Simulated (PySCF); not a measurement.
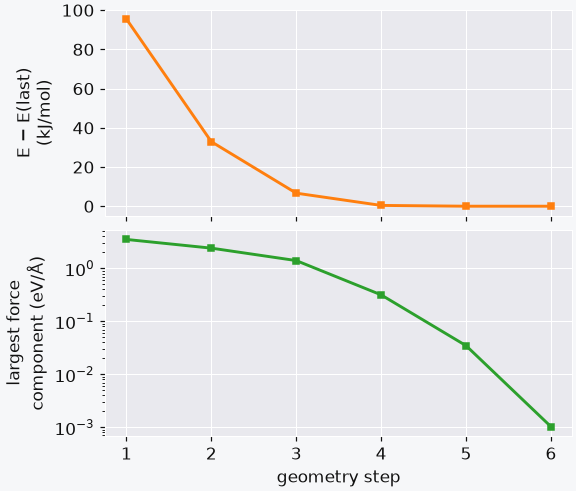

History of a geometry optimisation. The start has point group D∞h, which is kept. A held symmetry can leave a saddle point.

The run: Sc2O molecule, multiplicity 5, by UKS-based PBE0, O def2-SVP, Sc def2-SVP; non-relativistic Hamiltonian; density fitting (PySCF).

How did the optimisation end?

The optimisation met its thresholds at geometry 6, counting the start as the first. The energy fell by about 95 kJ/mol from the first step to the last. The largest force component goes from about 3.5 eV/Å at the start to 10⁻³ eV/Å at the end.

Timing: the PySCF run behind this (3 atoms in its input) needed 7.3 s of wall time on 4 threads (processor not recorded).
